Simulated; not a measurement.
# 5 H2O + 5 NH3 in a periodic box: molecular dynamics, part 2 of 3

Purpose: to see how the packed molecules move, order and perhaps react. The start is relaxed first. Runs: 260 steps of 0.5 fs under a Langevin thermostat at 300 K; 390 steps of 0.5 fs under a Langevin thermostat at 300 K. The molecules were packed at random to 0.843 g/cm³.

DFT PBE, plane waves, PAW, scalar-relativistic, no spin polarisation. The steps go on from the part before.

## Step 5: The log goes on: dynamics from the start

The log, continued, shortened:

```text
md step     6: t =     3.00 fs  T =   192.4 K  F+E_penalty+E_count = -5162.09438873 eV  E_kin = 0.870510 eV  (6 SCF iters)
[...]
md step    23: t =    11.50 fs  T =   204.8 K  F+E_penalty+E_count = -5162.02833525 eV  E_kin = 0.926723 eV  (6 SCF iters)
[...]
md step    40: t =    20.00 fs  T =   243.5 K  F+E_penalty+E_count = -5161.98766435 eV  E_kin = 1.101735 eV  (8 SCF iters)
[...]
  atom   3  H     -0.03568747    -0.67522061     0.60320049
  atom   4  O      1.12688616     1.25822548     0.04921246
  atom   5  H     -0.59788885    -0.42559329     0.41906315
  atom   6  H     -0.40599200    -0.59176544     0.04096348
  atom   7  O     -0.23379466     0.38162010    -1.80611898
  atom   8  H      0.47721691    -0.47300257     1.41475669
[...]
--- MD trajectory: 260 steps, t = 0.0 → 130.0 fs ---
  final state: T = 233.2 K   F+E_penalty+E_count = -5161.67833005 eV   E_kin = 1.055226 eV
```

Wall time 7.5 min (1 thread of Arm Neoverse V2, shared host); peak memory 0.45 GiB.

## Step 6: The trajectory

The trajectory, every 19 steps (energies from step 0); msd is the mean square displacement from the start, the centre of mass held:

| time (fs) | T (K) | potential energy change (meV/atom) | msd H (Å²) | msd O (Å²) | msd N (Å²) |
| --- | --- | --- | --- | --- | --- |
| 0.0 | 291 | 0.0 | 0.000 | 0.000 | 0.000 |
| 9.5 | 231 | 13.7 | 0.019 | 0.003 | 0.004 |
| 19.0 | 238 | 19.8 | 0.053 | 0.011 | 0.011 |
| 28.5 | 218 | 24.7 | 0.081 | 0.024 | 0.026 |
| 38.0 | 234 | 25.2 | 0.123 | 0.033 | 0.039 |
| 47.5 | 243 | 24.8 | 0.172 | 0.044 | 0.047 |
| 57.0 | 264 | 27.4 | 0.208 | 0.058 | 0.051 |
| 66.5 | 266 | 27.1 | 0.230 | 0.073 | 0.055 |
| 76.0 | 312 | 27.0 | 0.216 | 0.090 | 0.067 |
| 85.5 | 304 | 25.6 | 0.215 | 0.105 | 0.078 |
| 95.0 | 292 | 31.9 | 0.244 | 0.118 | 0.096 |
| 104.5 | 294 | 31.0 | 0.289 | 0.126 | 0.114 |
| 114.0 | 286 | 29.8 | 0.352 | 0.123 | 0.133 |
| 123.5 | 256 | 27.0 | 0.379 | 0.130 | 0.160 |
| 130.0 | 233 | 27.4 | 0.374 | 0.138 | 0.176 |

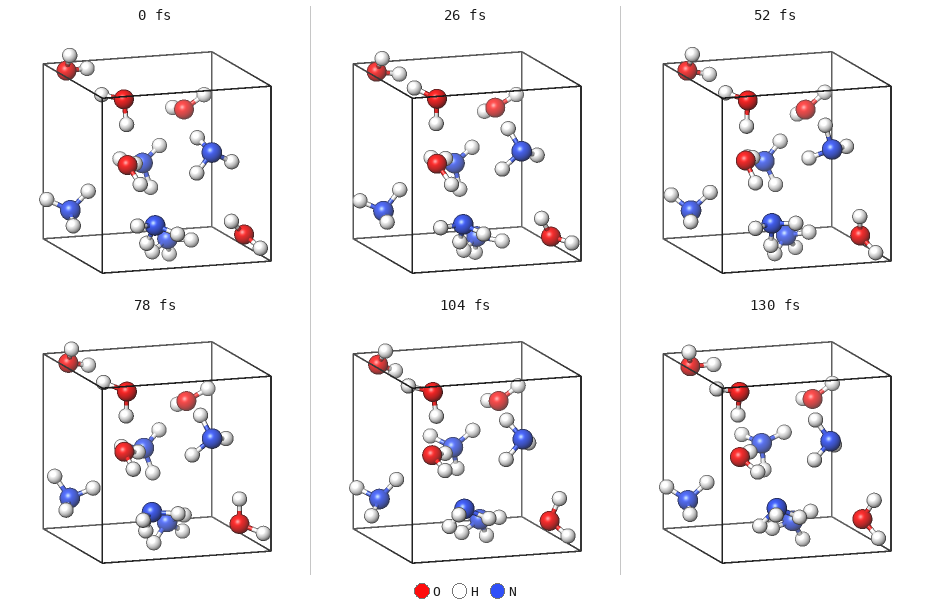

Six frames of the run, seen slightly off an axis. Each atom of the cell is drawn once. Atoms are followed across the cell's faces. Sticks are the contacts of the first frame, kept unless stretched by 40 %.

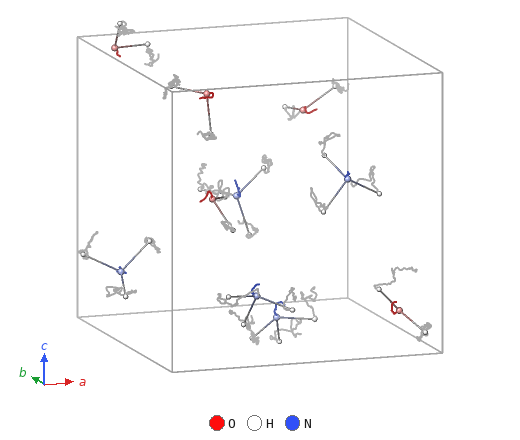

The track of every atom over the whole run, drawn from its starting place (pale balls).

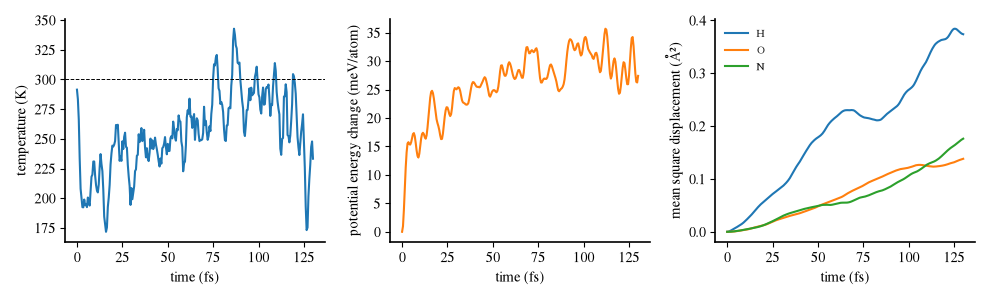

Time series of the run, each on its own scale. The dashed line is the set temperature.

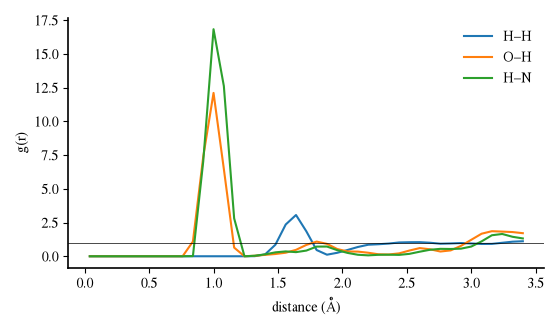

Pair distribution functions over the second half of the run, in bins of 0.08 Å, lightly smoothed, out to 3.5 Å.

First peaks of g(r) (not always the tallest), and, where a minimum follows, the mean number of second-named atoms round a first-named one up to the next minimum:

| pair | peak (Å) | height | minimum (Å) | neighbours |
| --- | --- | --- | --- | --- |
| H–H | 1.64 | 3.1 | 1.88 | 1.6 |
| O–H | 1.00 | 12.1 | 1.24 | 2.0 |
| H–N | 1.00 | 16.8 | 1.24 | 0.6 |

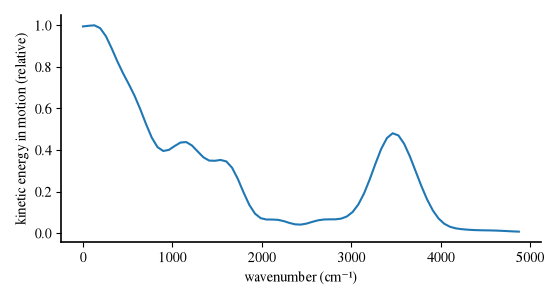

Power spectrum of the mass-weighted velocities; a run of 130 fs resolves no finer than about 510 cm⁻¹.

## Step 7: Positions and forces

Positions (Å) and forces (eV/Å):

```xyz
35
Lattice="7.014 0.000 0.000 0.000 7.014 0.000 0.000 0.000 7.014" Properties=species:S:1:pos:R:3:forces:R:3 pbc="T T T" time_fs=43.5 T=245 dE=0.9032
O     1.824    2.462    6.169   -0.773    0.640    0.172
H     1.146    3.128    6.444    0.557   -0.756   -0.439
H     1.750    2.342    5.165    0.107    0.633    0.125
O     1.848    2.667    3.651   -0.291    1.619   -0.194
H     2.316    3.578    3.287    0.281   -1.219    1.105
H     2.014    2.008    2.959    0.399   -0.450   -0.906
O     5.964    0.883    0.728   -0.629    1.151    0.325
H     5.729    0.437    1.546   -0.245   -0.034    0.512
H     6.487    0.230    0.267    0.838   -0.810   -0.705
O     0.500    5.846   -0.267   -0.541   -0.591    0.332
H     1.409    5.796   -0.553    0.844    0.236   -0.286
H     0.422    5.068    0.428   -0.220    0.263   -0.216
O     5.426    5.897    4.896    1.154    0.522    0.104
H     6.310    5.786    5.385   -1.122    0.212   -0.448
H     5.444    6.833    4.510   -0.161   -0.803    0.273
N     5.023    1.604    4.107    0.188   -0.448    0.733
H     4.807    1.596    5.119   -0.059    0.206   -0.484
H     5.852    2.187    4.017    0.086    0.167   -0.132
H     4.241    2.056    3.638   -0.097    0.050   -0.015
N     3.344    4.765    3.119   -1.643    1.338   -0.895
H     3.740    4.777    2.179    0.138   -0.566   -0.717
H     2.855    5.688    3.107    0.276   -0.657    0.411
H     4.104    4.878    3.758    0.843    0.163    0.994
N     7.047    3.958    1.544    1.238   -1.177   -0.887
H     6.648    3.060    1.202    0.738    0.112    0.310
H     7.744    3.781    2.296   -0.602   -0.340   -0.415
H     6.268    4.389    1.948   -1.509    1.168    1.097
N     4.048    4.202    0.200    0.548    1.362    0.052
H     4.348    4.997   -0.433    0.125   -1.431    0.626
H     4.779    3.515    0.412   -0.093    0.450   -0.524
H     3.293    3.695   -0.240   -0.388   -0.359   -0.344
N     2.409    1.147    1.419   -0.842   -0.128    0.638
H     1.432    0.821    1.436    0.333   -0.287    0.038
H     2.447    1.546    0.483    0.191    0.360   -0.293
H     3.004    0.338    1.419    0.334   -0.597    0.052
35
Lattice="7.014 0.000 0.000 0.000 7.014 0.000 0.000 0.000 7.014" Properties=species:S:1:pos:R:3:forces:R:3 pbc="T T T" time_fs=86.5 T=343 dE=0.8642
O     1.734    2.431    6.097   -0.767    0.889    0.398
H     0.949    2.916    6.493    1.165   -0.626   -0.905
H     1.814    2.674    5.096   -0.586   -0.340    0.474
O     1.811    2.878    3.547   -0.676   -1.606   -0.105
H     2.584    3.525    3.438    0.395    0.600   -0.425
H     1.997    2.066    2.957    0.000    0.596    0.327
O     5.892    0.792    0.870   -0.403    0.468    0.893
H     5.981    0.785    1.853    0.082   -0.309   -0.817
H     6.503    0.120    0.505    0.188    0.051   -0.079
O     0.569    5.964   -0.411   -0.387   -0.487    0.719
H     1.498    5.980   -0.656    0.485    0.206   -0.183
H     0.527    5.309    0.371   -0.263   -0.204   -0.354
O     5.410    5.679    4.825    0.302    0.126    0.162
H     6.235    5.529    5.316    0.332   -0.054    0.277
H     5.397    6.660    4.738   -0.286    0.195   -0.297
N     5.010    1.532    4.155   -0.476   -0.669   -0.430
H     4.593    1.930    4.986   -0.030    0.204    0.469
H     5.789    2.117    3.895    0.390    0.412   -0.031
H     4.282    1.647    3.438    0.213   -0.065    0.113
N     3.328    4.856    3.239    1.839   -1.060    1.252
H     3.666    4.983    2.308    0.225   -0.058   -1.053
H     2.531    5.410    3.386   -1.059    1.309    0.467
H     4.107    5.003    3.936   -0.950    0.372   -0.679
N     7.012    4.099    1.605   -0.450    0.330    0.042
H     6.388    3.341    1.305    0.422   -0.072   -0.118
H     7.743    3.695    2.200    0.274   -0.421    0.071
H     6.433    4.577    2.298   -0.112    0.377    0.000
N     4.016    4.011    0.471   -1.015   -2.259   -1.006
H     4.712    4.488   -0.081    0.651    0.335   -0.336
H     4.441    3.079    0.752   -0.316    1.247   -0.230
H     3.337    3.641   -0.284    0.631    0.667    1.274
N     2.341    0.977    1.560    1.730    1.080    0.546
H     1.681    0.271    1.404   -1.091   -1.637   -0.137
H     2.193    1.584    0.764   -0.188    0.628   -0.581
H     3.276    0.602    1.354   -0.272   -0.225    0.283
35
Lattice="7.014 0.000 0.000 0.000 7.014 0.000 0.000 0.000 7.014" Properties=species:S:1:pos:R:3:forces:R:3 pbc="T T T" time_fs=130.0 T=233 dE=0.9591
O     1.530    2.598    6.070   -0.310    0.267   -0.281
H     0.574    2.549    6.264    0.352   -0.005   -0.185
H     1.563    2.872    5.092   -0.036   -0.675    0.603
O     1.649    2.888    3.394    1.127    1.258    0.049
H     2.341    3.676    3.404   -0.598   -0.426    0.419
H     2.154    2.207    2.893   -0.406   -0.592    0.041
O     5.985    0.718    1.035   -0.234    0.382   -1.806
H     6.352    0.372    1.830    0.477   -0.473    1.415
H     6.471    0.205    0.335   -0.258    0.230    0.382
O     0.616    5.828   -0.485   -0.672   -0.300    1.016
H     1.570    5.762   -0.468    0.708   -0.017   -0.276
H     0.315    5.118    0.237    0.329    0.430   -0.028
O     5.674    5.739    4.886   -0.009    0.829   -0.172
H     6.477    5.688    5.465    0.064   -0.201   -0.330
H     5.623    6.734    4.713   -0.335   -0.753   -0.165
N     4.869    1.315    4.118   -0.882   -0.766    0.405
H     4.346    1.599    4.949    0.149    0.126    0.172
H     5.320    2.143    3.777    0.296    0.618   -0.401
H     4.108    1.052    3.471    0.482    0.187   -0.059
N     3.315    5.054    3.407   -0.208    0.437   -1.129
H     3.389    4.995    2.355    0.181    0.171    0.925
H     2.800    5.934    3.625    0.499   -0.728   -0.111
H     4.289    5.162    3.762   -0.485   -0.009    0.144
N     6.958    4.193    1.520    1.167   -0.732   -0.937
H     6.721    3.255    1.160   -0.062    0.402    0.328
H     7.681    3.998    2.227    0.114   -0.222   -0.079
H     6.193    4.534    2.044   -1.415    0.477    0.575
N     4.146    3.738    0.499   -0.045    1.159   -0.275
H     4.678    4.076   -0.332   -0.845   -0.443    0.646
H     4.639    3.018    0.987    0.377   -0.633    0.099
H     3.188    3.435    0.324    0.205   -0.068   -0.694
N     2.443    0.763    1.705   -1.504   -1.371   -0.857
H     2.062   -0.244    1.656    0.755    1.750    0.274
H     1.888    1.216    0.943    0.363   -0.100    0.484
H     3.364    0.708    1.292    0.662   -0.209   -0.192
```

On run 1: Against a set 300 K the second half averages 274 K with a spread of 29 K (in equilibrium 35 atoms would scatter by about 41 K, over a far longer run). Over the second half H atoms stand 0.5 Å (root mean square) from where they began, and the farthest move is 1.1 Å.

## Step 8: Run 2

390 steps of 0.5 fs under a Langevin thermostat at 300 K, starting from the last frame of an earlier run, with new velocities.

The input, input.yaml:

```yaml
accuracy: low
crystal:
  lattice:
    - [7.013579, 0.0, 0.0]
    - [0.0, 7.013579, 0.0]
    - [0.0, 0.0, 7.013579]
  atoms:
    - { symbol: O, position: [0.21807765, 0.37042156, 0.86541515] }
    - { symbol: H, position: [0.08181988, 0.36337358, 0.8931448] }
    - { symbol: H, position: [0.22289352, 0.40941448, 0.72599976] }
    - { symbol: O, position: [0.23518377, 0.41176652, 0.48394945] }
    - { symbol: H, position: [0.33378509, 0.52408948, 0.48536254] }
    - { symbol: H, position: [0.30704746, 0.31463225, 0.41253341] }
    - { symbol: O, position: [0.85334987, 0.10237221, 0.14751389] }
    - { symbol: H, position: [0.90568451, 0.05301901, 0.26090502] }
    - { symbol: H, position: [0.92271704, 0.02923888, 0.04771763] }
    - { symbol: O, position: [0.08781778, 0.83094795, -0.06915202] }
    - { symbol: H, position: [0.22381525, 0.82159899, -0.06671694] }
    - { symbol: H, position: [0.04495557, 0.7297061, 0.0337531] }
    - { symbol: O, position: [0.80896885, 0.81832411, 0.69671873] }
    - { symbol: H, position: [0.92349466, 0.81100507, 0.77919451] }
    - { symbol: H, position: [0.80167111, 0.96007774, 0.67205944] }
    - { symbol: "N", position: [0.69425336, 0.18744829, 0.58710315] }
    - { symbol: H, position: [0.61959259, 0.22801527, 0.70568877] }
    - { symbol: H, position: [0.75847753, 0.30552987, 0.53847411] }
    - { symbol: H, position: [0.58566341, 0.14995206, 0.49494734] }
    - { symbol: "N", position: [0.47269448, 0.72057728, 0.48577132] }
    - { symbol: H, position: [0.48327046, 0.71212115, 0.33583634] }
    - { symbol: H, position: [0.39927006, 0.84608788, 0.51682899] }
    - { symbol: H, position: [0.61147122, 0.73593315, 0.53641264] }
    - { symbol: "N", position: [0.99213249, 0.59789714, 0.2166828] }
    - { symbol: H, position: [0.95821726, 0.46415742, 0.16540796] }
    - { symbol: H, position: [1.09512033, 0.57010053, 0.31745668] }
    - { symbol: H, position: [0.88302297, 0.64648832, 0.29142641] }
    - { symbol: "N", position: [0.59106549, 0.53296673, 0.07116443] }
    - { symbol: H, position: [0.66693727, 0.58115967, -0.04735134] }
    - { symbol: H, position: [0.66145916, 0.43029607, 0.1406873] }
    - { symbol: H, position: [0.45447782, 0.48979285, 0.04615827] }
    - { symbol: "N", position: [0.3483877, 0.10883771, 0.24314198] }
    - { symbol: H, position: [0.29400556, -0.03474851, 0.23614935] }
    - { symbol: H, position: [0.26918999, 0.17337506, 0.13450997] }
    - { symbol: H, position: [0.47968362, 0.1008707, 0.18422629] }
basis:
  ecutwfc: 420.0
kpoints:
  mp_grid: { grid: [1, 1, 1] }
hamiltonian:
  xc: pbe
scf:
  occupations: { method: fermi_dirac, width: 0.02 }
  lower_state_search: "off"
md:
  timestep: 0.5
  n_steps: 390
  ensemble: nvt_langevin
  temperature: 300.0
  initial_velocities: maxwell_boltzmann
  seed: 441392
  friction: 0.05
```

Launch:

```sh
$ dft run input.yaml --threads 1 --pin off --max-ram 3072MiB --backend cpu --events-out ev --progress --plain --runs-dir out
```

Standard output, shortened:

```text
Warning: md: disabling space-group detection — thermal motion breaks the input geometry's symmetry, so no spatial operation reduces the k-mesh or symmetrises the density; time reversal is kept, so that k and −k are solved as one point where they differ and the mesh holds both, and exact [...]
Warning: RAYON_NUM_THREADS=1 ignored (pool sized by the plan → 1); use --threads N
[...]
[... 3 set-up lines as earlier in the session ...]
[...]
Bands: 75, of which v1, the nominal top of the filled ones, is band 40 counted from 1 (39 counted from 0)
[... 1 set-up line as earlier in the session ...]
k-points: 1
[...]
SCF iter   1: F=—  HF=-5161.694227 eV  |F-HF|=—  |Δ(HF+E_count)|=         —  Δρ=2.72e-3  dr2=3.12e-2  ethr=1.77e-3  ⟨swp⟩=6.0  Hψ=349  notcnv=0  defer=9
[...]
md step     0: t =     0.00 fs  T =   291.4 K  F+E_penalty+E_count = -5161.67832993 eV  E_kin = 1.318452 eV  (8 SCF iters)
[...]
md step     5: t =     2.50 fs  T =   317.7 K  F+E_penalty+E_count = -5161.62759409 eV  E_kin = 1.437389 eV  (6 SCF iters)
md step     6: t =     3.00 fs  T =   295.3 K  F+E_penalty+E_count = -5161.58414426 eV  E_kin = 1.335748 eV  (6 SCF iters)
```

## Step 9: More of the same log: dynamics from the last frame of the run before

Output, continued, shortened:

```text
md step     7: t =     3.50 fs  T =   282.8 K  F+E_penalty+E_count = -5161.55449076 eV  E_kin = 1.279333 eV  (6 SCF iters)
[...]
md step    23: t =    11.50 fs  T =   328.8 K  F+E_penalty+E_count = -5161.66123273 eV  E_kin = 1.487533 eV  (6 SCF iters)
[...]
md step    39: t =    19.50 fs  T =   283.7 K  F+E_penalty+E_count = -5161.70106105 eV  E_kin = 1.283587 eV  (6 SCF iters)
[...]
  atom   3  H      0.27581456    -0.81288319     0.63445064
  atom   4  O     -0.24292533     1.42524237    -0.33241105
  atom   5  H     -0.28561680    -0.48795546     0.62596823
  atom   6  H      0.27646727    -0.87243655    -0.66561751
  atom   7  O      1.00211487     0.26022335     2.15277097
  atom   8  H     -1.18152630    -0.07801676    -2.31651060
[...]
--- MD trajectory: 390 steps, t = 0.0 → 195.0 fs ---
  final state: T = 308.7 K   F+E_penalty+E_count = -5161.26336148 eV   E_kin = 1.396689 eV
```

It took 11 min on 1 thread of Arm Neoverse V2, shared host; peak memory 0.45 GiB.

## Step 10: What the atoms did

The trajectory, every 28 steps (energies from step 0); msd is the mean square displacement from the start, the centre of mass held:

| time (fs) | T (K) | potential energy change (meV/atom) | msd H (Å²) | msd O (Å²) | msd N (Å²) |
| --- | --- | --- | --- | --- | --- |
| 0.0 | 291 | 0.0 | 0.000 | 0.000 | 0.000 |
| 14.0 | 312 | 2.6 | 0.052 | 0.008 | 0.008 |
| 28.0 | 281 | -0.5 | 0.126 | 0.022 | 0.027 |
| 42.0 | 265 | 7.3 | 0.164 | 0.040 | 0.042 |
| 56.0 | 300 | 2.0 | 0.182 | 0.062 | 0.058 |
| 70.0 | 279 | -1.7 | 0.161 | 0.079 | 0.061 |
| 84.0 | 222 | 9.2 | 0.181 | 0.073 | 0.057 |
| 98.0 | 279 | 2.6 | 0.186 | 0.071 | 0.063 |
| 112.0 | 298 | 10.3 | 0.208 | 0.079 | 0.070 |
| 126.0 | 288 | -5.1 | 0.276 | 0.099 | 0.093 |
| 140.0 | 281 | -5.6 | 0.359 | 0.114 | 0.109 |
| 154.0 | 262 | 4.0 | 0.425 | 0.138 | 0.133 |
| 168.0 | 210 | 8.3 | 0.408 | 0.165 | 0.155 |
| 182.0 | 301 | 10.3 | 0.369 | 0.167 | 0.159 |
| 195.0 | 309 | 11.9 | 0.319 | 0.175 | 0.180 |

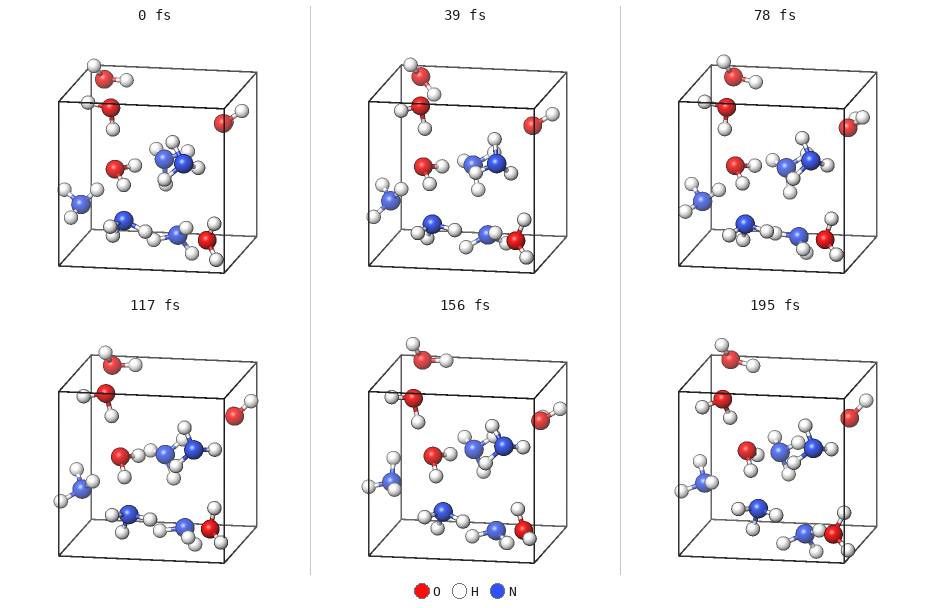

The system at six times, viewed slightly off an axis. Each atom of the cell is drawn once. Atoms are followed across the cell's faces. Sticks are the contacts of the first frame, kept unless stretched by 40 %.

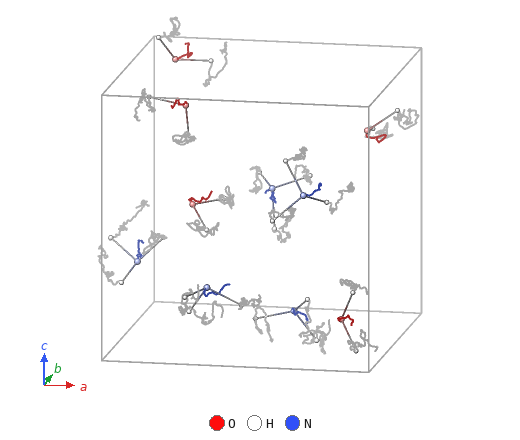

The track of every atom over the whole run, drawn from its starting place (pale balls).

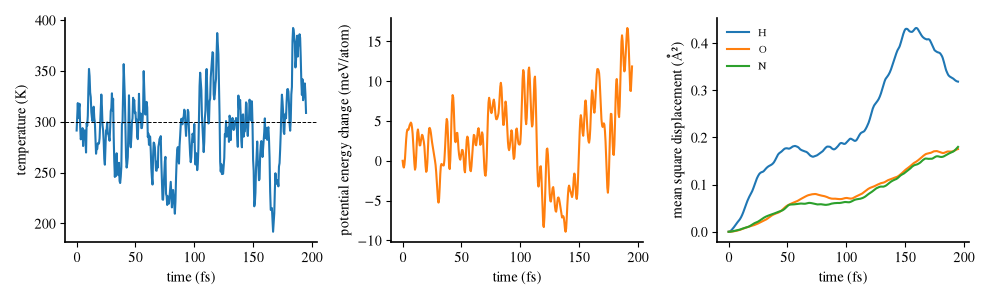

Time series of the run, each on its own scale. The dashed line is the set temperature.

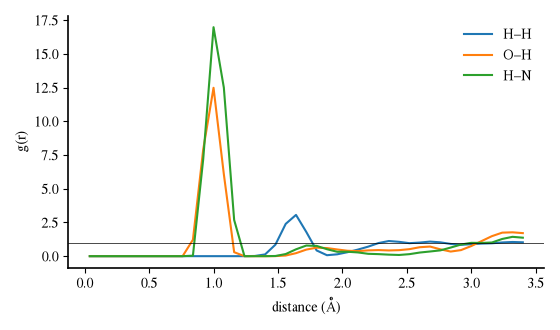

Pair distribution functions over the second half of the run, in bins of 0.08 Å, lightly smoothed, out to 3.5 Å.

First peaks of g(r) (not always the tallest), and, where a minimum follows, the mean number of second-named atoms round a first-named one up to the next minimum:

| pair | peak (Å) | height | minimum (Å) | neighbours |
| --- | --- | --- | --- | --- |
| H–H | 1.64 | 3.1 | 1.88 | 1.6 |
| O–H | 1.00 | 12.5 | 1.24 | 2.0 |
| H–N | 1.00 | 17.0 | 1.24 | 0.6 |

(Continued in part 3 of 3.)
